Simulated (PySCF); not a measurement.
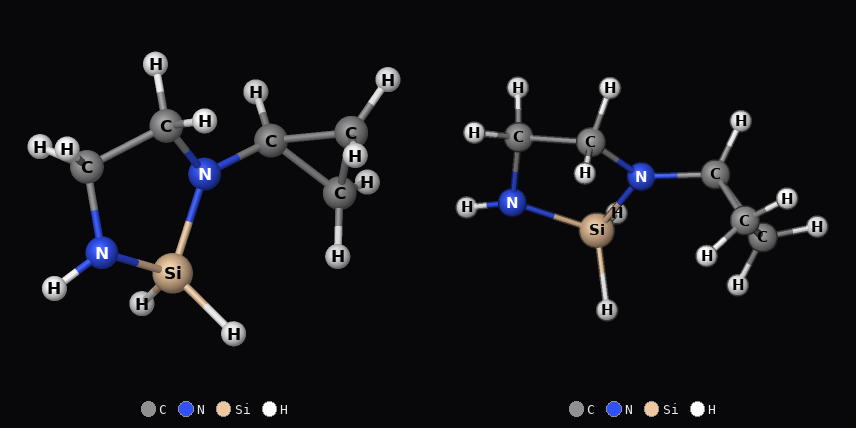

Figure drawn from computed geometries.

Both panels show the same species.

Identify the structure.

Formula C₅H₁₂N₂Si. SMILES: `C1CN(C2CC2)[SiH2]N1`. Independent rings (smallest set): 1 of 3 members, 1 of 5 members. Among its groups: Si–H bond, Si–N bond. This geometry has C1 symmetry. Coordination, clear cases only: 2 C tetrahedral; 1 N trigonal planar.

The PBE0-D3(BJ)/def2-SVP geometry optimisation behind this (20 atoms in its input) took 7 min (wall time) on one thread of Intel Xeon at 2.5 GHz, with a peak memory of 0.75 GiB. The host was shared, so the time is rough.
